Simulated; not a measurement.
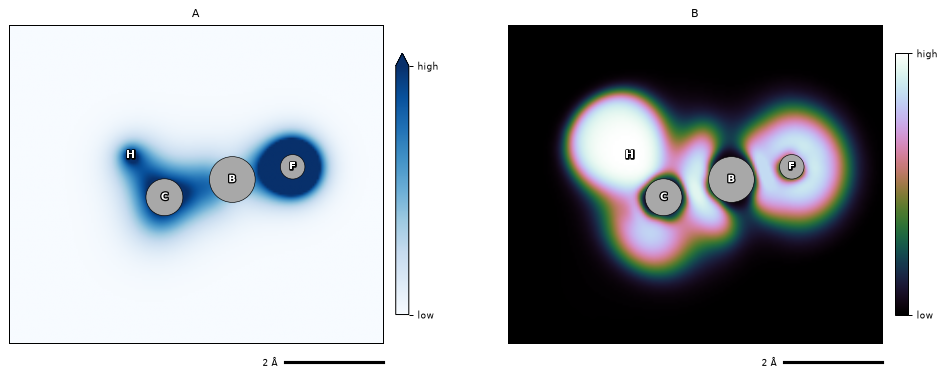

CH$_{2}$BFGa (charge +1): 2 fields on the plane of atoms B2, C1 and H6, with unlabelled colour scales. Grey discs cover the atomic cores.

Geometry: BLYP-D3(BJ)/def2-SVP.

Level of theory: isolated molecule in a Gaussian basis; Kohn-Sham density functional theory, functional PBE0.

> Which field does each panel show? The fields are: electron density and electron localisation function.

Panel A: electron density. Panel B: electron localisation function. From the grid: B–F (1.27 Å): ρ is about 2.6 e/Å³ halfway; the ELF peaks at about 0.85 between the atoms: a polar covalent bond. C–B (1.43 Å): ρ is about 1.7 e/Å³ halfway; the ELF peaks at about 0.95 between the atoms; a covalent bond.

Cost: the run behind this (6 atoms in its input) took 16 s of wall time on one thread of Intel Xeon at 2.5 GHz (Skylake/Cascade Lake). The host was shared, so the time is rough. The program was a development build.
